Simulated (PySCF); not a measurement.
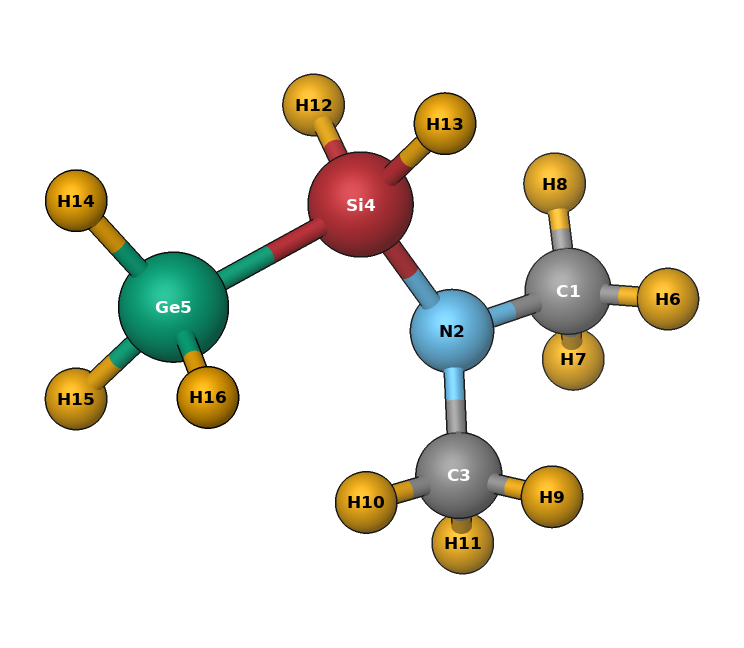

The computed structure is the end point of a GFN2-xTB optimisation. No frequency run is at hand to confirm it as a minimum. Method: B3LYP/pcJ-1 (pcSseg-1 on Ge) indirect spin-spin coupling, non-relativistic, gas phase (PySCF 2.14.0). Isotopes: 13C, 1H, 15N, 29Si.

Give the spin–spin coupling constants of these pairs, with the number of bonds between them: C1/N2, Si4/H12, C1/Si4, N2/H10, N2/H7, Si4/H11, Si4/H8, Si4/H9, Si4/H10.

```tsv
pair	bonds apart	J (Hz)
C1, N2	1	−8.2
Si4, H12	1	−222.9
C1, Si4	2	−3.4
N2, H10	2	−1.4
N2, H7	2	−0.7
Si4, H11	3	−11.1
Si4, H8	3	−4.6
Si4, H9	3	0.6
Si4, H10	3	−5.2
```

The geometry is semi-empirical. Around Ge, Si such bond lengths and angles can be off by a tenth of an ångström or more and by several degrees, and values that hang on the shape move with them.

Timing: the PySCF run behind this (16 atoms in its input) needed 3.6 min of wall time on one thread of Intel Xeon at 2.5 GHz, with a peak memory of 1.1 GiB. The host was shared with other jobs.
